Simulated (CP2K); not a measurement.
# Inner-shell spectrum of dimethyl sulfoxide, part 2 of 2

Wanted: line positions and strengths at the C K edge of dimethyl sulfoxide.

CP2K 2026.2; core excitations of dimethyl sulfoxide by linear-response TDDFT with core-valence separation.

So far. Step 4 (GW2X correction, C K edge): Against PBEh(45%) in aug-cc-pVDZ, the leading line moves by +5.92 eV, to 289.83 eV. Step 5 (Another functional, C K edge): Against PBEh(45%) in aug-cc-pVDZ, the leading line moves by +4.16 eV, to 288.07 eV; the strength of C1's goes from 0.0435 to 0.0554. The next line of C1 over the strength cut lies 1.14 eV higher, against 1.25.

## (6) GW2X on another functional, C K edge

Level of this step: core excitations by linear-response TDDFT with core-valence separation, all-electron GAPW, PBEh(60%), GW2X correction of the core level (CP2K).

Changed: functional from PBEh(45%) to PBEh(60%) and GW2X switched on. The orbitals of the earlier run with this functional and basis are copied in, so most of the SCF is skipped.

run.inp reads:

```
&GLOBAL
  PROJECT mol
  RUN_TYPE ENERGY
  PRINT_LEVEL LOW
  PREFERRED_DIAG_LIBRARY SCALAPACK
&END GLOBAL
&FORCE_EVAL
  &DFT
    BASIS_SET_FILE_NAME EMSL_BASIS_SETS
    POTENTIAL_FILE_NAME POTENTIAL
    AUTO_BASIS RI_XAS MEDIUM
    CHARGE 0
    &MGRID
      CUTOFF 300
      REL_CUTOFF 50
      NGRIDS 5
    &END MGRID
    &QS
      METHOD GAPW
    &END QS
    &POISSON
      PERIODIC NONE
      PSOLVER WAVELET
    &END POISSON
    &SCF
      SCF_GUESS RESTART
      EPS_SCF 1.0E-07
      MAX_SCF 60
    &END SCF
    &XC
      &XC_FUNCTIONAL
        &HYB_GGA_XC_PBEH
          _BETA 0.60
        &END HYB_GGA_XC_PBEH
      &END XC_FUNCTIONAL
      &HF
        FRACTION 0.6
        &MEMORY
          MAX_MEMORY 6000
        &END MEMORY
      &END HF
    &END XC
    &XAS_TDP
      &DONOR_STATES
        DEFINE_EXCITED BY_INDEX
        ATOM_LIST 1
        STATE_TYPES 1s
        N_SEARCH 8
        LOCALIZE
      &END DONOR_STATES
      TAMM_DANCOFF T
      N_EXCITED 30
      GRID C 150 200
      &KERNEL
        RI_REGION 3
        &XC_FUNCTIONAL
          &HYB_GGA_XC_PBEH
            _BETA 0.60
          &END HYB_GGA_XC_PBEH
        &END XC_FUNCTIONAL
        &EXACT_EXCHANGE
          FRACTION 0.6
        &END EXACT_EXCHANGE
      &END KERNEL
      &GW2X
      &END GW2X
    &END XAS_TDP
    &LOCALIZE
    &END LOCALIZE
  &END DFT
  &SUBSYS
    &CELL
      ABC 13 13 13
      PERIODIC NONE
    &END CELL
    &TOPOLOGY
      &CENTER_COORDINATES
      &END CENTER_COORDINATES
    &END TOPOLOGY
    &COORD
      C    -1.277647    0.160513   -0.476566
      S    -0.079320   -1.029202    0.213073
      C     1.367122    0.078470    0.109803
      O    -0.410465   -1.180076    1.667435
      H    -2.257253   -0.330344   -0.444311
      H    -1.012185    0.399397   -1.514946
      H    -1.286183    1.062478    0.149302
      H     1.166222    0.986085    0.694023
      H     2.212985   -0.468438    0.542771
      H     1.576724    0.321116   -0.940584
    &END COORD
    &KIND C
      BASIS_SET aug-cc-pVDZ
      POTENTIAL ALL
    &END KIND
    &KIND S
      BASIS_SET aug-cc-pVDZ
      POTENTIAL ALL
    &END KIND
    &KIND O
      BASIS_SET aug-cc-pVDZ
      POTENTIAL ALL
    &END KIND
    &KIND H
      BASIS_SET aug-cc-pVDZ
      POTENTIAL ALL
    &END KIND
  &END SUBSYS
&END FORCE_EVAL
```

Launch:

```
OMP_NUM_THREADS=4 cp2k.psmp -i run.inp -o run.out
```

Numbers of over 12 decimals in the logs are rounded to 6 here.

The program printed:

```text
 [... SCF ...]
 Total energy:                                              -552.966613
 [...]
  # Start of calculations for donor state of type 1s for atom   1 of kind C
    The following localized MO(s) have been associated with the donor state(s)
    based on the overlap with the components of a minimal STO basis:
                                             Spin   MO index     overlap(sum)
                                                1          4          0.99341
[...]
4                        0.000001
      Final GW2X shift for this donor MO (eV):   0.546709
    Calculations done:
    First singlet XAS excitation energy (eV):                288.613436
    Ionization potentials for XPS (GW2X):                    292.900605
  !===========================================================================!
  !     End of TDDFPT driven X-rays absorption spectroscopy calculations      !
  !===========================================================================!
 ENERGY| Total FORCE_EVAL ( QS ) energy [hartree]           -551.574305
```

It took 15 s on 4 threads of Arm Neoverse V1, shared host; peak memory 1.7 GiB; 34 s of CPU time.

The closing ENERGY line (-551.574 Ha) differs from the SCF total energy (-552.967 Ha); it is printed after the GW2X step and isn't used here.

Against PBEh(45%) in aug-cc-pVDZ, the leading line moves by +4.70 eV, to 288.61 eV. The next line of C1 over the strength cut lies 1.14 eV higher, against 1.25.

```
atom  GW2X shift (eV)  core ionisation energy (eV)  leading line (eV)  term value (eV)
  C1             0.55                       292.90             288.61             4.29
```

## (7) Another basis, C K edge

Changed: basis from aug-cc-pVDZ to 6-311G**.

run.inp reads:

```
&GLOBAL
  PROJECT mol
  RUN_TYPE ENERGY
  PRINT_LEVEL LOW
  PREFERRED_DIAG_LIBRARY SCALAPACK
&END GLOBAL
&FORCE_EVAL
  &DFT
    BASIS_SET_FILE_NAME EMSL_BASIS_SETS
    POTENTIAL_FILE_NAME POTENTIAL
    AUTO_BASIS RI_XAS MEDIUM
    CHARGE 0
    &MGRID
      CUTOFF 300
      REL_CUTOFF 50
      NGRIDS 5
    &END MGRID
    &QS
      METHOD GAPW
    &END QS
    &POISSON
      PERIODIC NONE
      PSOLVER WAVELET
    &END POISSON
    &SCF
      SCF_GUESS ATOMIC
      EPS_SCF 1.0E-07
      MAX_SCF 60
    &END SCF
    &XC
      &XC_FUNCTIONAL
        &HYB_GGA_XC_PBEH
          _BETA 0.45
        &END HYB_GGA_XC_PBEH
      &END XC_FUNCTIONAL
      &HF
        FRACTION 0.45
        &MEMORY
          MAX_MEMORY 6000
        &END MEMORY
      &END HF
    &END XC
    &XAS_TDP
      &DONOR_STATES
        DEFINE_EXCITED BY_INDEX
        ATOM_LIST 1
        STATE_TYPES 1s
        N_SEARCH 8
        LOCALIZE
      &END DONOR_STATES
      TAMM_DANCOFF T
      N_EXCITED 30
      GRID C 150 200
      &KERNEL
        RI_REGION 3
        &XC_FUNCTIONAL
          &HYB_GGA_XC_PBEH
            _BETA 0.45
          &END HYB_GGA_XC_PBEH
        &END XC_FUNCTIONAL
        &EXACT_EXCHANGE
          FRACTION 0.45
        &END EXACT_EXCHANGE
      &END KERNEL
    &END XAS_TDP
    &LOCALIZE
    &END LOCALIZE
  &END DFT
  &SUBSYS
    &CELL
      ABC 13 13 13
      PERIODIC NONE
    &END CELL
    &TOPOLOGY
      &CENTER_COORDINATES
      &END CENTER_COORDINATES
    &END TOPOLOGY
    &COORD
      C    -1.277647    0.160513   -0.476566
      S    -0.079320   -1.029202    0.213073
      C     1.367122    0.078470    0.109803
      O    -0.410465   -1.180076    1.667435
      H    -2.257253   -0.330344   -0.444311
      H    -1.012185    0.399397   -1.514946
      H    -1.286183    1.062478    0.149302
      H     1.166222    0.986085    0.694023
      H     2.212985   -0.468438    0.542771
      H     1.576724    0.321116   -0.940584
    &END COORD
    &KIND C
      BASIS_SET 6-311G**
      POTENTIAL ALL
    &END KIND
    &KIND S
      BASIS_SET 6-311G**
      POTENTIAL ALL
    &END KIND
    &KIND O
      BASIS_SET 6-311G**
      POTENTIAL ALL
    &END KIND
    &KIND H
      BASIS_SET 6-311G**
      POTENTIAL ALL
    &END KIND
  &END SUBSYS
&END FORCE_EVAL
```

The program printed:

```text
 [... SCF ...]
 Total energy:                                              -552.953988
 [...]
  # Start of calculations for donor state of type 1s for atom   1 of kind C
    The following localized MO(s) have been associated with the donor state(s)
    based on the overlap with the components of a minimal STO basis:
                                             Spin   MO index     overlap(sum)
                                                1          4          0.99981
    The next best overlap for spin 1 is 0.00000 for MO with index    1
    Mulliken population analysis retricted to the associated MO(s) yields:
                                                  Spin  MO index     charge
                                                     1         4      1.000
    Calculations done:
    First singlet XAS excitation energy (eV):                283.803555
  !===========================================================================!
  !     End of TDDFPT driven X-rays absorption spectroscopy calculations      !
  !===========================================================================!
 ENERGY| Total FORCE_EVAL ( QS ) energy [hartree]           -552.953988
```

Run time: 36 s. Hardware: 4 threads; peak memory 1.5 GiB; 77 s of CPU time.

Against PBEh(45%) in aug-cc-pVDZ, the leading line moves by -0.11 eV, to 283.80 eV; the strength of C1's goes from 0.0435 to 0.0495. The next line of C1 over the strength cut lies 0.95 eV higher, against 1.25.

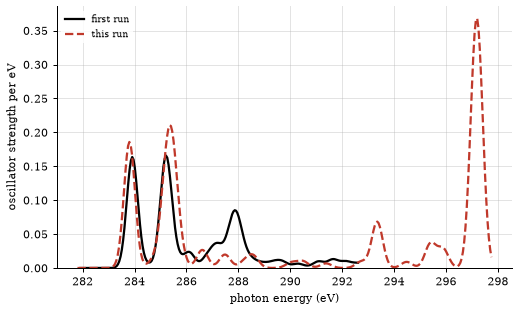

This run beside the first.

## (8) Scalar relativity, C K edge

Changed: relativity from none to ZORA.

run.inp reads:

```
&GLOBAL
  PROJECT mol
  RUN_TYPE ENERGY
  PRINT_LEVEL LOW
  PREFERRED_DIAG_LIBRARY SCALAPACK
&END GLOBAL
&FORCE_EVAL
  &DFT
    BASIS_SET_FILE_NAME EMSL_BASIS_SETS
    POTENTIAL_FILE_NAME POTENTIAL
    AUTO_BASIS RI_XAS MEDIUM
    CHARGE 0
    &MGRID
      CUTOFF 300
      REL_CUTOFF 50
      NGRIDS 5
    &END MGRID
    &QS
      METHOD GAPW
    &END QS
    &POISSON
      PERIODIC NONE
      PSOLVER WAVELET
    &END POISSON
    &SCF
      SCF_GUESS ATOMIC
      EPS_SCF 1.0E-07
      MAX_SCF 60
    &END SCF
    &RELATIVISTIC
      METHOD ZORA
      ZORA_TYPE MP
      TRANSFORMATION ATOM
    &END RELATIVISTIC
    &XC
      &XC_FUNCTIONAL
        &HYB_GGA_XC_PBEH
          _BETA 0.45
        &END HYB_GGA_XC_PBEH
      &END XC_FUNCTIONAL
      &HF
        FRACTION 0.45
        &MEMORY
          MAX_MEMORY 6000
        &END MEMORY
      &END HF
    &END XC
    &XAS_TDP
      &DONOR_STATES
        DEFINE_EXCITED BY_INDEX
        ATOM_LIST 1
        STATE_TYPES 1s
        N_SEARCH 8
        LOCALIZE
      &END DONOR_STATES
      TAMM_DANCOFF T
      N_EXCITED 30
      GRID C 150 200
      &KERNEL
        RI_REGION 3
        &XC_FUNCTIONAL
          &HYB_GGA_XC_PBEH
            _BETA 0.45
          &END HYB_GGA_XC_PBEH
        &END XC_FUNCTIONAL
        &EXACT_EXCHANGE
          FRACTION 0.45
        &END EXACT_EXCHANGE
      &END KERNEL
    &END XAS_TDP
    &LOCALIZE
    &END LOCALIZE
  &END DFT
  &SUBSYS
    &CELL
      ABC 13 13 13
      PERIODIC NONE
    &END CELL
    &TOPOLOGY
      &CENTER_COORDINATES
      &END CENTER_COORDINATES
    &END TOPOLOGY
    &COORD
      C    -1.277647    0.160513   -0.476566
      S    -0.079320   -1.029202    0.213073
      C     1.367122    0.078470    0.109803
      O    -0.410465   -1.180076    1.667435
      H    -2.257253   -0.330344   -0.444311
      H    -1.012185    0.399397   -1.514946
      H    -1.286183    1.062478    0.149302
      H     1.166222    0.986085    0.694023
      H     2.212985   -0.468438    0.542771
      H     1.576724    0.321116   -0.940584
    &END COORD
    &KIND C
      BASIS_SET aug-cc-pVDZ
      POTENTIAL ALL
    &END KIND
    &KIND S
      BASIS_SET aug-cc-pVDZ
      POTENTIAL ALL
    &END KIND
    &KIND O
      BASIS_SET aug-cc-pVDZ
      POTENTIAL ALL
    &END KIND
    &KIND H
      BASIS_SET aug-cc-pVDZ
      POTENTIAL ALL
    &END KIND
  &END SUBSYS
&END FORCE_EVAL
```

The program printed:

```text
 [... SCF ...]
 Total energy:                                              -554.579353
 [...]
  # Start of calculations for donor state of type 1s for atom   1 of kind C
    The following localized MO(s) have been associated with the donor state(s)
    based on the overlap with the components of a minimal STO basis:
                                             Spin   MO index     overlap(sum)
                                                1          4          0.98950
    The next best overlap for spin 1 is 0.00000 for MO with index    1
    Mulliken population analysis retricted to the associated MO(s) yields:
                                                  Spin  MO index     charge
                                                     1         4      0.989
    Calculations done:
    First singlet XAS excitation energy (eV):                284.203873
  !===========================================================================!
  !     End of TDDFPT driven X-rays absorption spectroscopy calculations      !
  !===========================================================================!
 ENERGY| Total FORCE_EVAL ( QS ) energy [hartree]           -554.579353
```

Run time: 41 s. Hardware: 4 threads; peak memory 1.7 GiB.

Against PBEh(45%) in aug-cc-pVDZ, the leading line moves by +0.29 eV, to 284.20 eV.

## (9) The C K edge level by level

```
           level  exact exchange (%)  C1 (eV)
       PBEh(45%)                  45   283.91
       PBEh(60%)                  60   288.07
PBEh(45%) + GW2X                  45   289.83
PBEh(60%) + GW2X                  60   288.61
```

Leading lines.

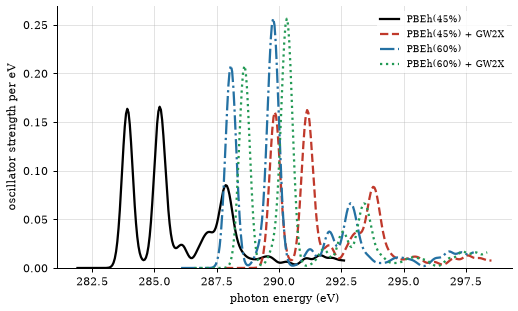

The spectrum at each level.

## (10) What came out

```json
{
 "C 1s ionisation energy, PBEh(45%) + GW2X": "C1 292.71 eV",
 "C K edge, leading lines, PBEh(45%) + GW2X": "C1 289.83 eV"
}
```

ZORA raises the C K line by 0.29 eV in this basis. With GW2X the ionisation energy of C1 follows the functional less (292.71 and 292.90 eV) than the term value does (2.88 and 4.29 eV). At the C K edge the leading line of C1 moves from 283.9 eV (PBEh(45%)) to 288.1 eV (PBEh(60%)); with GW2X it lies at 289.8 eV (PBEh(45%)) and 288.6 eV (PBEh(60%)). Lines are vertical, at one geometry, with no vibrational structure. GW2X ionisation energies and lines can be off by 1 to 2 eV either way, and a good line position may hide errors that cancel. These values hold no scalar relativity, about 0.1 eV for C 1s. Rydberg lines, and the discretised continuum above threshold, depend on the basis and the box.

[Banner, clock and machine lines of the logs are left out without a mark of their own.]

[Logs are printed without paths, hosts, clocks, repeated set-up lines and the standing remarks that a program may print on its own settings, such as how far it seeks lower states.]

[Hosts, paths, dates, database ids (printed as entryN), source tags and the programs' standing remarks are cut or masked in the printed files.]
